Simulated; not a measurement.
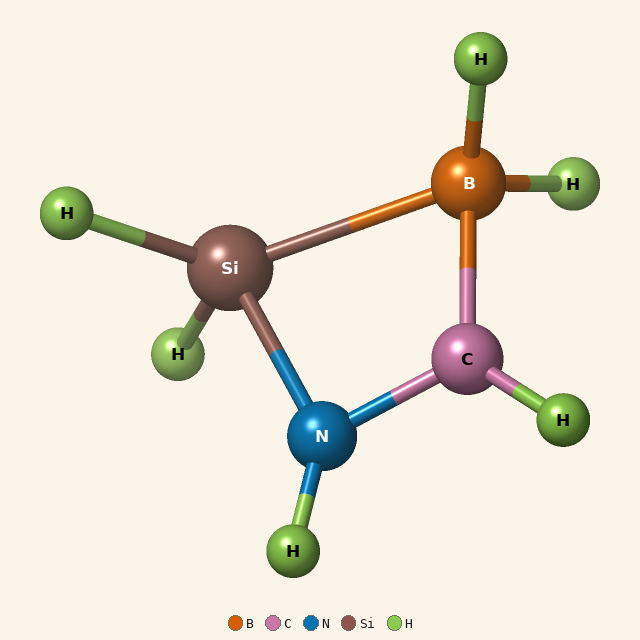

The structure as it stands in the input.

Input:

```yaml
crystal:
  periodic: [false, false, false]
  atoms:
    - {symbol: B, position_ang: [-0.844077, 0.790582, 0.451842]}
    - {symbol: C, position_ang: [-0.043519, 0.633323, -0.916499]}
    - {symbol: N, position_ang: [0.729987, -0.408208, -0.842978]}
    - {symbol: Si, position_ang: [0.258978, -0.859642, 0.891106]}
    - {symbol: H, position_ang: [-2.033006, 0.620797, 0.301495]}
    - {symbol: H, position_ang: [-0.589816, 1.818157, 1.035686]}
    - {symbol: H, position_ang: [-0.047876, 1.223452, -1.840637]}
    - {symbol: H, position_ang: [1.329873, -0.706871, -1.604323]}
    - {symbol: H, position_ang: [-0.207848, -2.278236, 0.852256]}
    - {symbol: H, position_ang: [1.530304, -0.884657, 1.675054]}
basis:
  gaussian: {orbitals: "6-31G*"}
hamiltonian: {xc: {name: revPBE}, dispersion: d3bj}
md: {timestep: 0.5 fs, n_steps: 30, ensemble: nvt_nose_hoover, temperature: 500, initial_velocities: maxwell_boltzmann, seed: 661}
```

It was started with:

```sh
dft run in.yaml --threads 2 --pin off --events-out ev --progress --plain --max-ram 4352MiB
```

Result (its end):

```
mean field -11174.37971216 eV, -410.6508801552 hartree, gradient 2.2e-5 eV, S^2 0.000000; 1 other end points of the search recorded, 0 dependent functions left out
the calculation of the forces begins
reference -11174.37975238 eV, -410.6508816334 hartree; 19, 19 occupied and 57, 57 virtual orbitals, 958 factors
md step    30: t =    15.00 fs  T =   277.1 K  F+E_penalty+E_count = -11174.88714764 eV  E_kin = 0.286502 eV  conserved = -11174.60223296 eV  (28 SCF iters, 3 dispersion substeps)
Total energy: -11174.88718786 eV, -410.6695295433 hartree
Atom 0 at    -0.811626     0.832903     0.491826 Å, force    -0.545437    -0.861356    -1.206709 eV/Å
Atom 1 at    -0.052732     0.648895    -0.938147 Å, force     0.309277     0.815816    -0.782930 eV/Å
Atom 2 at     0.741623    -0.412471    -0.858344 Å, force     0.222525     0.073345    -0.228538 eV/Å
Atom 3 at     0.256603    -0.872319     0.909450 Å, force     0.438220     0.693476    -0.152033 eV/Å
Atom 4 at    -1.918893     0.379150     0.163265 Å, force    -0.141456     0.035676     0.222881 eV/Å
Atom 5 at    -0.976152     1.902545     0.999870 Å, force     0.304295     0.259197     0.240800 eV/Å
Atom 6 at    -0.131396     1.226134    -1.948990 Å, force     0.248252    -0.673219     1.320228 eV/Å
Atom 7 at     1.424899    -0.731132    -1.582100 Å, force    -0.835845     0.128768     0.177995 eV/Å
Atom 8 at    -0.386413    -2.218610     0.818978 Å, force     0.064539    -0.280172     0.085238 eV/Å
Atom 9 at     1.635817    -0.992407     1.500086 Å, force    -0.064370    -0.191532     0.323069 eV/Å
Dipole moment:     0.438084    -0.234476    -0.539895 e Å
```

The run converged.

The run behind this (10 atoms in its input) needed 44 s on 2 threads of Arm Neoverse V1. The host was shared with other jobs. The program was a development build.
